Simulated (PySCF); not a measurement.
## Electronic structure of C₃H₉ClSSi₂ (SMILES CS[SiH2]/C(Cl)=C\[SiH3]) in real space

```xyz
16

C    -2.2113   -0.6926   -0.4318
S    -1.3367   -1.6049    0.8827
Si   -0.4688    0.0316    1.9651
C     0.2570    1.2513    0.7107
Cl   -0.5715    2.7999    0.7422
C     1.2414    1.0634   -0.1578
Si    2.2291   -0.5303   -0.3665
H    -1.4880   -0.1680   -1.0486
H    -2.7443   -1.4279   -1.0245
H    -2.9134    0.0063    0.0107
H     0.5477   -0.5867    2.7992
H    -1.5185    0.7250    2.7044
H     1.5055    1.8820   -0.8185
H     1.4209   -1.5192   -1.0797
H     2.6415   -1.0396    0.9413
H     3.4017   -0.1813   -1.1725
```

Geometry: GFN2-xTB.

The calculation used PySCF 2.14.0, PBE0/pcSseg-1, SCF density, gas phase, non-relativistic.

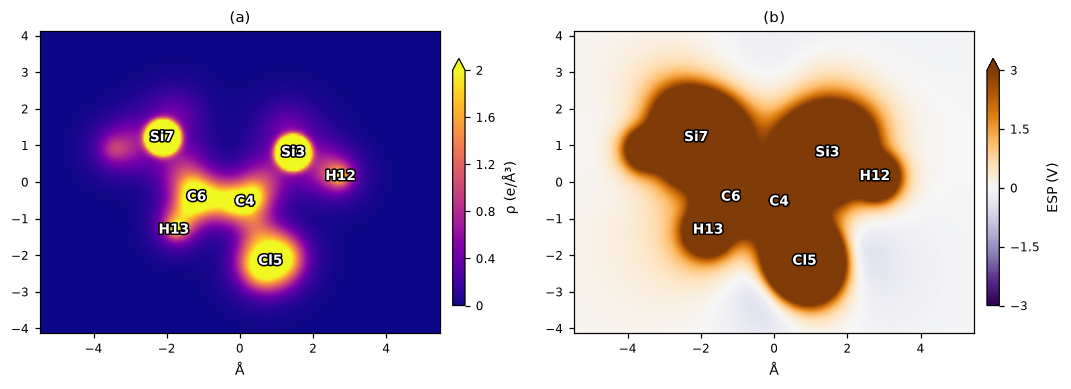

Figure 1. (a) total electron density; (b) electrostatic potential on the plane of atoms C4, C6 and Si7.

What do the fields say about this system?

The plane passes through Si, C, Cl and H nuclei.
C–C (1.33 Å): ρ at the midpoint is about 2.3 e/Å³.
C–Cl (1.76 Å): ρ at the midpoint is about 1.4 e/Å³.
C–Si (1.89 Å): ρ at the midpoint is about 0.92 e/Å³.
C–H (1.08 Å): the density is about 2 e/Å³ at the midpoint.
Si–H (1.46 Å): ρ is about 0.83 e/Å³ halfway.
In this plane, outside the dense part of the molecule, the potential is most negative (−0.4 V) near Cl5.

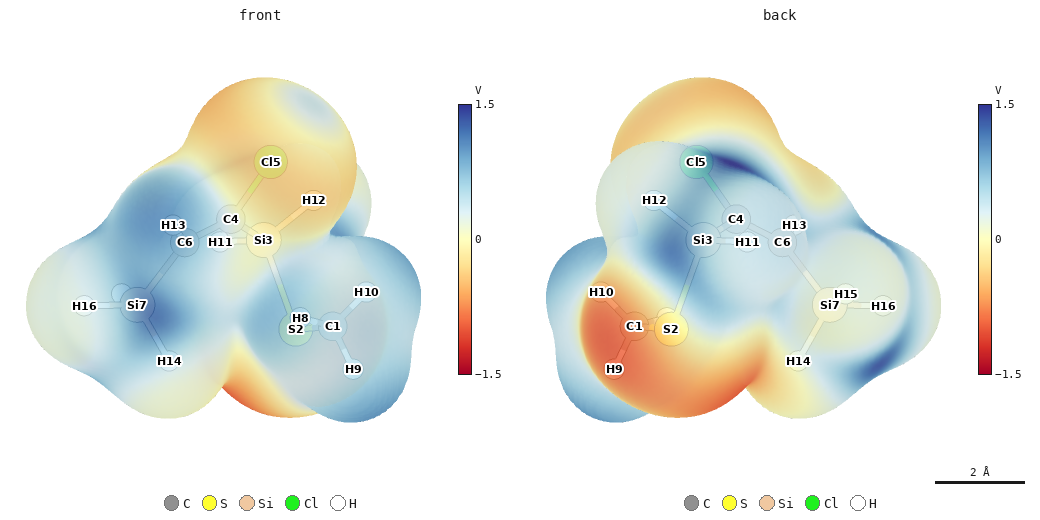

Figure 2. The molecular electrostatic potential painted on the density surface at 0.002 e/bohr³, seen from the front and from behind; red is negative and blue positive.

Which sites attract a positive test charge, and which a negative one?

A positive charge is drawn to the negative regions and a negative charge to the positive ones. The most negative region (about −0.9 V) lies over S2, the most positive (about +1.4 V) over Si3. Cl5 shows a σ-hole: about +0.4 V at the tip opposite its bond, against about −0.3 V on its flanks.

Time and hardware: the PBE0/pcSseg-1 NMR shielding run behind this (16 atoms in its input) took 41 s of wall time on one thread of Arm Neoverse V2, with a peak memory of 0.86 GiB. The host was shared with other jobs.
